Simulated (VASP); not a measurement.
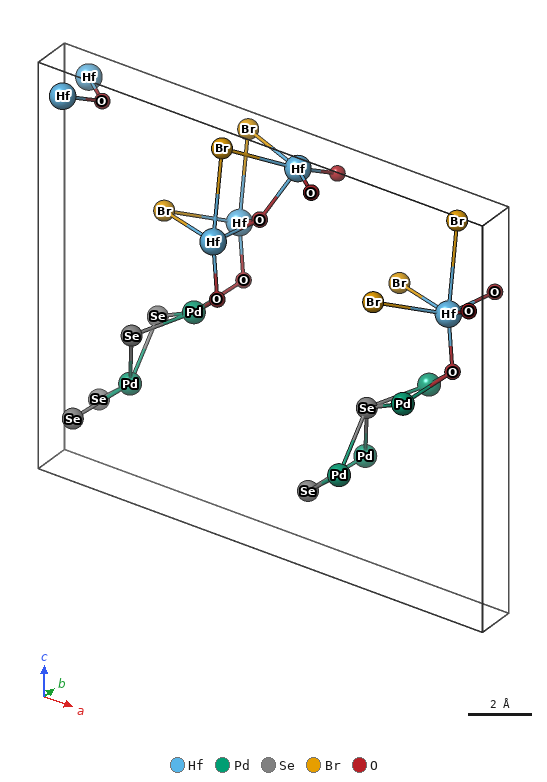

Fig. 1: The starting structure (ball-and-stick view of the cell 2 times as large as that of the calculation, set on its symmetry axes, seen slightly off an axis). An atom can appear more than once, as a periodic image.

## Geometry relaxation of Hf$_{2}$Pd$_{2}$Se$_{2}$Br$_{2}$O$_{3}$ (part 1 of 3)

The run: geometry relaxation of Hf$_{2}$Pd$_{2}$Se$_{2}$Br$_{2}$O$_{3}$ (Cm, 11 atoms in the cell). Method and program: Kohn-Sham DFT of a periodic cell, r2SCAN, VASP PAW PBE potentials, recommended (VASP 6.6.1).

The structure was built on a prototype by a generator; it need not be a known phase. The run did not end well. It belongs to a series of runs on one base structure; here: xc = r2SCAN.

INCAR:
```
SYSTEM = Hf2Pd2Se2Br2O3
PREC = Accurate
ENCUT = 600
EDIFF = 1E-7
ISMEAR = -1
SIGMA = 0.05
LREAL = .FALSE.
LASPH = .TRUE.
NELM = 80
ALGO = Normal
ISIF = 3
LWAVE = .FALSE.
LCHARG = .FALSE.
METAGGA = R2SCAN
LMIXTAU = .TRUE.
IBRION = 2
NSW = 60
EDIFFG = -0.01
KPAR = 4
```

KPOINTS:
```
regular mesh
0
G
  8 8 2
  0 0 0
```

POSCAR:
```
Hf2Pd2Se2Br2O3
1.0
    7.5866600000     -1.7097100000     -1.1757600000
    7.5866600000      1.7097100000     -1.1757600000
   -2.0244600000      0.0000000000     13.0515500000
Hf Pd Se Br O
2 2 2 2 3
Direct
    0.9451400000      0.9451400000      0.0614400000
    0.6062800000      0.6062800000      0.2830900000
    0.1792000000      0.1792000000      0.5096400000
    0.3228600000      0.3228600000      0.7430700000
    0.9223200000      0.9223200000      0.8456600000
    0.7899100000      0.7899100000      0.5880000000
    0.5864500000      0.5864500000      0.0452000000
    0.2460400000      0.2460400000      0.2865100000
    0.5970100000      0.5970100000      0.4212700000
    0.3855400000      0.3855400000      0.0730200000
    0.0309400000      0.0309400000      0.2216900000
```

Launched with:
```bash
cat potpaw_PBE.64/Hf_pv/POTCAR potpaw_PBE.64/Pd/POTCAR potpaw_PBE.64/Se/POTCAR potpaw_PBE.64/Br/POTCAR potpaw_PBE.64/O/POTCAR > POTCAR
mpirun -np 4 vasp_std > vasp.out
```

OSZICAR:
```
N       E                     dE             d eps       ncg     rms          rms(c)
DAV:   1     0.493431557425E+03    0.49343E+03   -0.43189E+04  4328   0.166E+03
DAV:   2    -0.188522145772E+03   -0.68195E+03   -0.66126E+03  5100   0.354E+02
DAV:   3    -0.258514882254E+03   -0.69993E+02   -0.69213E+02  4982   0.105E+02
DAV:   4    -0.260558972938E+03   -0.20441E+01   -0.20334E+01  5168   0.189E+01
DAV:   5    -0.260625289274E+03   -0.66316E-01   -0.66246E-01  5384   0.314E+00    0.815E+01
DAV:   6    -0.241338488720E+03    0.19287E+02   -0.50560E+01  4996   0.355E+01    0.567E+01
DAV:   7    -0.229315999492E+03    0.12022E+02   -0.17377E+01  5000   0.310E+01    0.140E+01
DAV:   8    -0.232145855491E+03   -0.28299E+01   -0.90565E+00  4682   0.195E+01    0.894E+00
DAV:   9    -0.228538506760E+03    0.36073E+01   -0.19580E+00  4602   0.104E+01    0.254E+00
DAV:  10    -0.228346724561E+03    0.19178E+00   -0.54824E-01  5008   0.544E+00    0.117E+00
DAV:  11    -0.228198566290E+03    0.14816E+00   -0.17752E-01  4920   0.302E+00    0.523E-01
DAV:  12    -0.228155460746E+03    0.43106E-01   -0.96390E-02  4410   0.222E+00    0.736E-01
DAV:  13    -0.228203223879E+03   -0.47763E-01   -0.53310E-02  4332   0.159E+00    0.508E-01
DAV:  14    -0.228130060638E+03    0.73163E-01   -0.51352E-02  4500   0.149E+00    0.134E-01
DAV:  15    -0.228150151322E+03   -0.20091E-01   -0.23519E-02  4308   0.111E+00    0.932E-02
DAV:  16    -0.228176622180E+03   -0.26471E-01   -0.14126E-02  4330   0.743E-01    0.886E-02
DAV:  17    -0.228176460131E+03    0.16205E-03   -0.16203E-03  5040   0.230E-01    0.792E-02
DAV:  18    -0.228177934878E+03   -0.14747E-02   -0.48956E-04  4692   0.122E-01    0.269E-02
DAV:  19    -0.228178074693E+03   -0.13981E-03   -0.35456E-04  4972   0.975E-02    0.258E-02
DAV:  20    -0.228178057239E+03    0.17454E-04   -0.15727E-04  4520   0.800E-02    0.108E-02
DAV:  21    -0.228178178744E+03   -0.12151E-03   -0.41225E-05  4504   0.440E-02    0.844E-03
DAV:  22    -0.228178230708E+03   -0.51964E-04   -0.55331E-05  4744   0.382E-02    0.318E-03
DAV:  23    -0.228178242736E+03   -0.12028E-04   -0.70131E-06  5008   0.169E-02    0.409E-03
DAV:  24    -0.228178240922E+03    0.18144E-05   -0.29294E-06  4634   0.130E-02    0.304E-03
DAV:  25    -0.228178243992E+03   -0.30703E-05   -0.18621E-06  4640   0.991E-03    0.167E-03
DAV:  26    -0.228178244278E+03   -0.28599E-06   -0.40045E-07  4682   0.454E-03    0.987E-04
DAV:  27    -0.228178245374E+03   -0.10959E-05   -0.79092E-07  4296   0.533E-03    0.876E-04
DAV:  28    -0.228178245432E+03   -0.57848E-07   -0.14710E-07  2952   0.273E-03
   1 F= -.22817825E+03 E0= -.22817823E+03  d E =-.228178E+03
       N       E                     dE             d eps       ncg     rms          rms(c)
DAV:   1    -0.229419247228E+03   -0.12410E+01   -0.46412E+01  4352   0.392E+01    0.210E+01
DAV:   2    -0.228195048585E+03    0.12242E+01   -0.66113E+00  4808   0.160E+01    0.687E+00
DAV:   3    -0.228268217939E+03   -0.73169E-01   -0.80754E-01  4642   0.701E+00    0.276E+00
DAV:   4    -0.228126686592E+03    0.14153E+00   -0.41895E-01  4696   0.378E+00    0.158E+00
DAV:   5    -0.228095122337E+03    0.31564E-01   -0.62872E-02  4928   0.173E+00    0.132E+00
DAV:   6    -0.228078957862E+03    0.16164E-01   -0.38604E-02  4294   0.152E+00    0.726E-01
DAV:   7    -0.228057458446E+03    0.21499E-01   -0.51013E-02  4206   0.165E+00    0.267E-01
DAV:   8    -0.228056995535E+03    0.46291E-03   -0.20204E-02  4200   0.977E-01    0.192E-01
DAV:   9    -0.228060490183E+03   -0.34946E-02   -0.60722E-03  4216   0.545E-01    0.675E-02
DAV:  10    -0.228065831264E+03   -0.53411E-02   -0.41751E-03  4212   0.461E-01    0.355E-02
DAV:  11    -0.228069199789E+03   -0.33685E-02   -0.21649E-03  4600   0.309E-01    0.152E-02
DAV:  12    -0.228070239817E+03   -0.10400E-02   -0.46126E-04  4904   0.158E-01    0.761E-03
DAV:  13    -0.228070315397E+03   -0.75580E-04   -0.47126E-05  4840   0.510E-02    0.575E-03
DAV:  14    -0.228070330579E+03   -0.15182E-04   -0.21709E-05  4664   0.355E-02    0.295E-03
DAV:  15    -0.228070344048E+03   -0.13469E-04   -0.76242E-06  4696   0.237E-02    0.226E-03
DAV:  16    -0.228070348687E+03   -0.46385E-05   -0.20424E-06  4784   0.106E-02    0.886E-04
DAV:  17    -0.228070349432E+03   -0.74553E-06   -0.49201E-07  4720   0.473E-03    0.583E-04
DAV:  18    -0.228070349351E+03    0.80888E-07   -0.11272E-07  3232   0.244E-03
   2 F= -.22807035E+03 E0= -.22807034E+03  d E =0.107896E+00
       N       E                     dE             d eps       ncg     rms          rms(c)
DAV:   1    -0.228745910708E+03   -0.67556E+00   -0.18351E+01  4400   0.245E+01    0.137E+01
DAV:   2    -0.228254068007E+03    0.49184E+00   -0.24817E+00  4672   0.110E+01    0.452E+00
DAV:   3    -0.228140258701E+03    0.11381E+00   -0.23529E-01  4700   0.366E+00    0.192E+00
DAV:   4    -0.228187261638E+03   -0.47003E-01   -0.15139E-01  4576   0.218E+00    0.969E-01
DAV:   5    -0.228202277100E+03   -0.15015E-01   -0.17108E-02  4762   0.871E-01    0.750E-01
DAV:   6    -0.228212847922E+03   -0.10571E-01   -0.67168E-03  4676   0.633E-01    0.460E-01
DAV:   7    -0.228226442734E+03   -0.13595E-01   -0.60908E-03  4816   0.565E-01    0.133E-01
DAV:   8    -0.228228133566E+03   -0.16908E-02   -0.24984E-03  4484   0.277E-01    0.731E-02
DAV:   9    -0.228229344900E+03   -0.12113E-02   -0.59197E-04  4842   0.143E-01    0.415E-02
DAV:  10    -0.228229879306E+03   -0.53441E-03   -0.14370E-04  4886   0.762E-02    0.273E-02
DAV:  11    -0.228230182104E+03   -0.30280E-03   -0.21537E-04  4794   0.905E-02    0.763E-03
DAV:  12    -0.228230394726E+03   -0.21262E-03   -0.80183E-05  4872   0.662E-02    0.537E-03
DAV:  13    -0.228230419344E+03   -0.24618E-04   -0.98495E-06  4880   0.230E-02    0.485E-03
DAV:  14    -0.228230421634E+03   -0.22905E-05   -0.72437E-06  4852   0.180E-02    0.217E-03
DAV:  15    -0.228230430164E+03   -0.85291E-05   -0.25564E-06  4780   0.134E-02    0.155E-03
DAV:  16    -0.228230430802E+03   -0.63846E-06   -0.74712E-07  5050   0.523E-03    0.120E-03
DAV:  17    -0.228230431228E+03   -0.42556E-06   -0.26160E-07  3962   0.311E-03    0.742E-04
DAV:  18    -0.228230431157E+03    0.70954E-07   -0.52674E-08  3008   0.158E-03
   3 F= -.22823043E+03 E0= -.22823042E+03  d E =-.521857E-01
       N       E                     dE             d eps       ncg     rms          rms(c)
DAV:   1    -0.228242057246E+03   -0.11626E-01   -0.23862E+00  4200   0.774E+00    0.279E+00
DAV:   2    -0.228230320088E+03    0.11737E-01   -0.17682E-01  4858   0.240E+00    0.101E+00
DAV:   3    -0.228216337397E+03    0.13983E-01   -0.27697E-02  4680   0.120E+00    0.514E-01
DAV:   4    -0.228219988601E+03   -0.36512E-02   -0.12886E-02  4628   0.743E-01    0.322E-01
DAV:   5    -0.228226436219E+03   -0.64476E-02   -0.74225E-03  4250   0.585E-01    0.162E-01
DAV:   6    -0.228230481055E+03   -0.40448E-02   -0.33304E-03  4602   0.374E-01    0.485E-02
DAV:   7    -0.228232545207E+03   -0.20642E-02   -0.15651E-03  4700   0.266E-01    0.305E-02
DAV:   8    -0.228233119045E+03   -0.57384E-03   -0.21420E-04  4848   0.104E-01    0.205E-02
DAV:   9    -0.228233117675E+03    0.13702E-05   -0.57116E-05  4914   0.473E-02    0.114E-02
DAV:  10    -0.228233199937E+03   -0.82262E-04   -0.25652E-05  4722   0.388E-02    0.481E-03
DAV:  11    -0.228233211461E+03   -0.11524E-04   -0.69986E-06  4964   0.140E-02    0.323E-03
DAV:  12    -0.228233212531E+03   -0.10701E-05   -0.14705E-06  4614   0.790E-03    0.195E-03
DAV:  13    -0.228233215510E+03   -0.29791E-05   -0.15807E-06  4378   0.739E-03    0.150E-03
DAV:  14    -0.228233216480E+03   -0.97001E-06   -0.59433E-07  4832   0.469E-03    0.976E-04
DAV:  15    -0.228233216580E+03   -0.10049E-06   -0.15343E-07  3190   0.280E-03    0.715E-04
DAV:  16    -0.228233216946E+03   -0.36586E-06   -0.19103E-07  3608   0.213E-03    0.468E-04
DAV:  17    -0.228233217030E+03   -0.83595E-07   -0.63523E-08  2848   0.146E-03
   4 F= -.22823322E+03 E0= -.22823320E+03  d E =-.278587E-02
       N       E                     dE             d eps       ncg     rms          rms(c)
DAV:   1    -0.228236103014E+03   -0.28861E-02   -0.34040E-01  4200   0.293E+00    0.106E+00
DAV:   2    -0.228234776639E+03    0.13264E-02   -0.24898E-02  4850   0.898E-01    0.370E-01
DAV:   3    -0.228233891037E+03    0.88560E-03   -0.25553E-03  4892   0.368E-01    0.195E-01
DAV:   4    -0.228234138115E+03   -0.24708E-03   -0.11972E-03  5088   0.198E-01    0.121E-01
DAV:   5    -0.228234539360E+03   -0.40125E-03   -0.23041E-04  4776   0.914E-02    0.660E-02
DAV:   6    -0.228234637874E+03   -0.98514E-04   -0.16975E-04  4648   0.745E-02    0.157E-02
DAV:   7    -0.228234786668E+03   -0.14879E-03   -0.90475E-05  4690   0.595E-02    0.955E-03
DAV:   8    -0.228234819755E+03   -0.33087E-04   -0.12512E-05  4690   0.234E-02    0.595E-03
DAV:   9    -0.228234826433E+03   -0.66782E-05   -0.58312E-06  4892   0.147E-02    0.341E-03
DAV:  10    -0.228234831947E+03   -0.55140E-05   -0.11915E-06  4670   0.783E-03    0.154E-03
DAV:  11    -0.228234832962E+03   -0.10150E-05   -0.51417E-07  4310   0.412E-03
```

Parts of OUTCAR:
```
SYSTEM = Hf2Pd2Se2Br2O3
   PREC = Accurate
   ENCUT = 600
   EDIFF = 1E-7
   ISMEAR = -1
   LREAL = .FALSE.
   LASPH = .TRUE.
   NELM = 80
   ISIF = 3
   METAGGA = R2SCAN
   IBRION = 2
   NSW = 60
   EDIFFG = -0.01

 ion  position               nearest neighbor table
   1  0.945  0.945  0.061-  10 1.97  10 1.97  11 2.13   5 2.76   7 2.82   7 2.82   2 3.64   2 3.64

   2  0.606  0.606  0.283-   9 1.87  11 2.09  11 2.09   8 2.73   8 2.73   7 3.06   3 3.33   3 3.33
                             1 3.64   1 3.64
   3  0.179  0.179  0.510-   9 2.23   9 2.23   6 2.41   6 2.41   4 3.20   2 3.33   2 3.33
   4  0.323  0.323  0.743-   5 2.42   5 2.42   6 2.60   6 2.60   3 3.20
   5  0.922  0.922  0.846-   4 2.42   4 2.42   1 2.76
   6  0.790  0.790  0.588-   3 2.41   3 2.41   4 2.60   4 2.60
   7  0.586  0.586  0.045-   1 2.82   1 2.82   2 3.06
   8  0.246  0.246  0.287-   2 2.73   2 2.73
   9  0.597  0.597  0.421-   2 1.87   3 2.23   3 2.23
  10  0.386  0.386  0.073-   1 1.97   1 1.97
  11  0.031  0.031  0.222-   2 2.09   2 2.09   1 2.13

  LATTYP: Found a base centered monoclinic cell.
 ALAT       =    15.3544549279
 B/A-ratio  =     0.2226988855
 C/A-ratio  =     0.8601820438
 COS(beta)  =    -0.3028106528

  Lattice vectors:

 A1 = (   7.5866600000,  -1.7097100000,  -1.1757600000)
 A2 = (   7.5866600000,   1.7097100000,  -1.1757600000)
 A3 = (  -2.0244600000,   0.0000000000,  13.0515500000)

Analysis of symmetry for initial positions (statically):
=====================================================================
 Subroutine PRICEL returns:
 Original cell was already a primitive cell.

 Routine SETGRP: Setting up the symmetry group for a
 base centered monoclinic supercell.

 Subroutine GETGRP returns: Found  2 space group operations
 (whereof  2 operations were pure point group operations)
 out of a pool of  4 trial point group operations.

The static configuration has the point symmetry C_1h.

Analysis of symmetry for dynamics (positions and initial velocities):
=====================================================================
 Subroutine PRICEL returns:
 Original cell was already a primitive cell.

 Routine SETGRP: Setting up the symmetry group for a
 base centered monoclinic supercell.

 Subroutine GETGRP returns: Found  2 space group operations
 (whereof  2 operations were pure point group operations)
 out of a pool of  4 trial point group operations.

The dynamic configuration has the point symmetry C_1h.

 Subroutine INISYM returns: Found  2 space group operations
 (whereof  2 operations are pure point group operations),
 and found     1 'primitive' translations

----------------------------------------------------------------------------------------

                                     Primitive cell

  volume of cell :     330.4438

  direct lattice vectors                    reciprocal lattice vectors
     7.586660000 -1.709710000 -1.175760000     0.067528467 -0.292447257  0.010474517
     7.586660000  1.709710000 -1.175760000     0.067528467  0.292447257  0.010474517
    -2.024460000  0.000000000 13.051550000     0.012166719  0.000000000  0.078506464

  length of vectors
     7.865299093  7.865299093 13.207626422     0.300325170  0.300325170  0.079443652

  position of ions in fractional coordinates (direct lattice)
     0.945140000  0.945140000  0.061440000
     0.606280000  0.606280000  0.283090000
     0.179200000  0.179200000  0.509640000
     0.322860000  0.322860000  0.743070000
     0.922320000  0.922320000  0.845660000
     0.789910000  0.789910000  0.588000000
     0.586450000  0.586450000  0.045200000
     0.246040000  0.246040000  0.286510000
     0.597010000  0.597010000  0.421270000
     0.385540000  0.385540000  0.073020000
     0.030940000  0.030940000  0.221690000

  ion indices of the primitive-cell ions
   primitive index   ion index
                 1           1
                 2           2
                 3           3
                 4           4
                 5           5
                 6           6
                 7           7
                 8           8
                 9           9
                10          10
                11          11
```

The r2SCAN cell relaxation behind this (11 atoms in its input) was stopped at its time limit.
